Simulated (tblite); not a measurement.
# C5H9AlO: the cost of one run

Programs: tblite 0.8.0 and PySCF 2.14.0, with density-fitted response routines of our own. Each step states its level of theory. These are calculated values for one molecule in the gas phase, unless marked as measured. Atoms count from 0, in the outputs and in this text.

## 1. The starting structure

16 atoms, charge 0, multiplicity 1; geometry from: force field or distance geometry start.

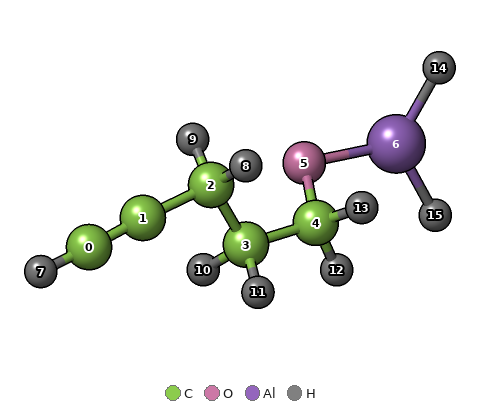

The starting geometry (carbon green, oxygen pink, aluminium purple, hydrogen grey), atoms numbered.

## 2. Relaxing the molecule with GFN2-xTB

Job settings and geometry (Å):

```
{"job": {"kind": "relax", "xc": "GFN2-xTB", "basis": "xTB"}, "charge": 0, "multiplicity": 1}
C     -3.651700    -1.178300     0.343400
C     -2.662700    -0.499200     0.299800
C     -1.402300     0.296800     0.272500
C     -0.275100    -0.665600     0.416600
C      1.087000    -0.064400     0.418800
O      1.378000     0.627400    -0.787100
Al     3.091800     1.300400    -0.600700
H     -4.534800    -1.761600     0.364100
H     -1.499900     1.017800     1.103700
H     -1.345500     0.776800    -0.702500
H     -0.368700    -1.494900    -0.338900
H     -0.466300    -1.198600     1.403100
H      1.856600    -0.849800     0.501700
H      1.251100     0.623200     1.272000
H      3.315800     2.875400    -0.473200
H      4.219200     0.203500    -0.237100
```

On the command line:

```sh
$ OMP_NUM_THREADS=1 python probes_run.py task.json out
```

One launch serves the whole session: the jobs run in the order shown.

Q: Estimate the wall time of this first job on 1 thread of Arm Neoverse N1, shared host.

About 1.4 s.
